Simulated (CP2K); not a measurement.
**CH2F2 (difluoromethane): GFN1-xTB**

Aim: the energy change on altering one bond length of CH2F2 (difluoromethane) at GFN1-xTB, from 2 runs. 

Program for the calculation: CP2K 2026.2.

2 further runs of the same task are left out: 2 that didn't finish.

**1. The structure to begin with**

CH2F2: 5 atoms, total charge 0, spin state singlet. As SMILES, `FCF`. Geometry: relaxed at PBE0-D4/def2-TZVP.

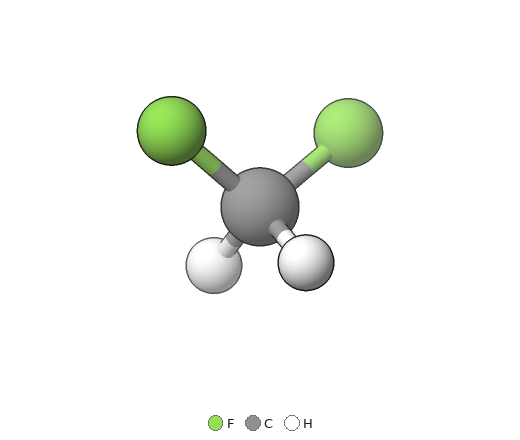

Viewed from a chosen angle; fluorine green, carbon grey, hydrogen white.

**2. A single-point energy at GFN1-xTB**

Input file gas.inp:

```
&GLOBAL
 PROJECT_NAME gas
 RUN_TYPE ENERGY
 PRINT_LEVEL MEDIUM
&END GLOBAL

&FORCE_EVAL
 METHOD QS
 &DFT
  CHARGE 0
  MULTIPLICITY 1
  &QS
   METHOD XTB
   EPS_DEFAULT 1.0E-10
   &XTB
    GFN_TYPE TBLITE
    &TBLITE
     METHOD GFN1
    &END TBLITE
    CHECK_ATOMIC_CHARGES F
   &END XTB
  &END QS
  &POISSON
   PERIODIC NONE
   POISSON_SOLVER ANALYTIC
  &END POISSON
  &SCF
   SCF_GUESS ATOMIC
   EPS_SCF 1.0E-07
   MAX_SCF 150
   ADDED_MOS 8
   &DIAGONALIZATION
    ALGORITHM STANDARD
   &END DIAGONALIZATION
   &MIXING
    METHOD DIRECT_P_MIXING
    ALPHA 0.4
   &END MIXING
  &END SCF
  &PRINT
   &MOMENTS
    PERIODIC F
    REFERENCE COM
    MAX_MOMENT 1
   &END MOMENTS
   &MO ON
    ENERGIES T
    OCCUPATION_NUMBERS T
    NDIGITS 6
    &EACH
     QS_SCF 0
    &END EACH
    ADD_LAST NUMERIC
   &END MO
   &HIRSHFELD OFF
   &END HIRSHFELD
  &END PRINT
 &END DFT
 &SUBSYS
  &CELL
   ABC [angstrom] 14.2 13.8 13.4
   PERIODIC NONE
  &END CELL
  &COORD
   SCALED T
   F    0.42380986   0.51634420   0.55203358
   C    0.50010563   0.50126449   0.49377985
   F    0.57619014   0.48950362   0.55314552
   H    0.48934507   0.43488768   0.45070522
   H    0.51103521   0.56511232   0.44685448
  &END COORD
 &END SUBSYS
&END FORCE_EVAL
```

The run is started by

```sh
$ OMP_NUM_THREADS=1 cp2k.psmp -i gas.inp > gas.out 2>&1
```

Log:

```text
CP2K| version string:                                       CP2K version 2026.2
[...]
 GLOBAL| Method name                                                        CP2K
[...]
 GLOBAL| Run type                                                         ENERGY
[...]
                             - Atoms:                                          5
[...]
                             - Spherical basis functions:                     16
[...]
 Number of electrons:                                                         20
[...]
  *** SCF run converged in     9 steps ***
[...]
  Fermi energy:                                                -0.18481953498292
[...]
 TB_DIPOLE| Moment [Debye]          0.00423389      -0.06509295      -2.23984649
 TB_DIPOLE| Derivative [a.u.]       0.00000000       0.00000000       0.00000000
[...]
 ENERGY| Total FORCE_EVAL ( QS ) energy [hartree]            -13.476022994162117
[...]
```

Wall time 1.5 s (1 thread of Intel Xeon Platinum 8488C (Sapphire Rapids), shared host); peak memory 0.19 GiB.

**3. The distorted shape, same level**

gas.inp, as its differences from that of step 2:

```diff
@@ -1,3 +1,3 @@
 &GLOBAL
- PROJECT_NAME gas
+ PROJECT gas
  RUN_TYPE ENERGY
@@ -7,6 +7,4 @@
 &FORCE_EVAL
- METHOD QS
+ METHOD QUICKSTEP
  &DFT
-  CHARGE 0
-  MULTIPLICITY 1
   &QS
@@ -60,3 +58,3 @@
   &CELL
-   ABC [angstrom] 14.2 13.8 13.4
+   ABC 14.2 14.9 14.2
    PERIODIC NONE
@@ -65,7 +63,7 @@
    SCALED T
-   F    0.42380986   0.51634420   0.55203358
-   C    0.50010563   0.50126449   0.49377985
-   F    0.57619014   0.48950362   0.55314552
-   H    0.48934507   0.43488768   0.45070522
-   H    0.51103521   0.56511232   0.44685448
+   F    0.42380986   0.47965628   0.57567169
+   C    0.50010563   0.46568983   0.52069986
+   F    0.57619014   0.45479721   0.57672099
+   H    0.48934507   0.40421332   0.48005197
+   H    0.52415099   0.59578668   0.42327901
   &END COORD
```

The run is started by

```sh
$ OMP_NUM_THREADS=1 cp2k.psmp -i gas.inp > gas.out 2>&1
```

Log:

```text
CP2K| version string:                                       CP2K version 2026.2
[...]
 GLOBAL| Method name                                                        CP2K
[...]
 GLOBAL| Run type                                                         ENERGY
[...]
                             - Atoms:                                          5
[...]
                             - Spherical basis functions:                     16
[...]
 Number of electrons:                                                         20
[...]
  *** SCF run converged in    27 steps ***
[...]
  Fermi energy:                                                -0.40976805702551
[...]
 TB_DIPOLE| Moment [Debye]         -0.04921537      -0.35793693      -1.75814122
 TB_DIPOLE| Derivative [a.u.]       0.00000000       0.00000000       0.00000000
[...]
 ENERGY| Total FORCE_EVAL ( QS ) energy [hartree]            -13.303347451927692
[...]
```

It took 1.6 s on 1 thread of Intel Xeon Platinum 8488C (Sapphire Rapids), shared host; peak memory 0.19 GiB.

**4. Outcome**

At GFN1-xTB:

```
                                                         quantity         value
                                        first shape: total energy  -13.47602 Eh
           first shape: dipole moment (from atomic charges alone)        2.24 D
                                         first shape: HOMO energy     -13.79 eV
                                         first shape: LUMO energy      -4.13 eV
                                       first shape: HOMO–LUMO gap       9.66 eV
                                    distorted shape: total energy  -13.30335 Eh
       distorted shape: dipole moment (from atomic charges alone)        1.79 D
                                     distorted shape: HOMO energy     -11.96 eV
                                     distorted shape: LUMO energy     -10.34 eV
                                   distorted shape: HOMO–LUMO gap       1.62 eV
energy change with the C2–H5 bond stretched from 1.094 to 2.406 Å      4.699 eV
```

In words: One bond (distorted shape) is far stretched, which a spin-restricted single reference describes badly. With the C2–H5 bond stretched from 1.094 to 2.406 Å the energy rises by 4.70 eV (453 kJ/mol). The first shape isn't relaxed at this level, so the change isn't measured from a minimum. A restricted reference can't describe the breaking bond well at this length. The dipole (first shape) comes from point charges on the atoms alone, without atomic dipoles, so it is partial. The dipole (distorted shape) comes from point charges on the atoms alone, without atomic dipoles, so it is partial.
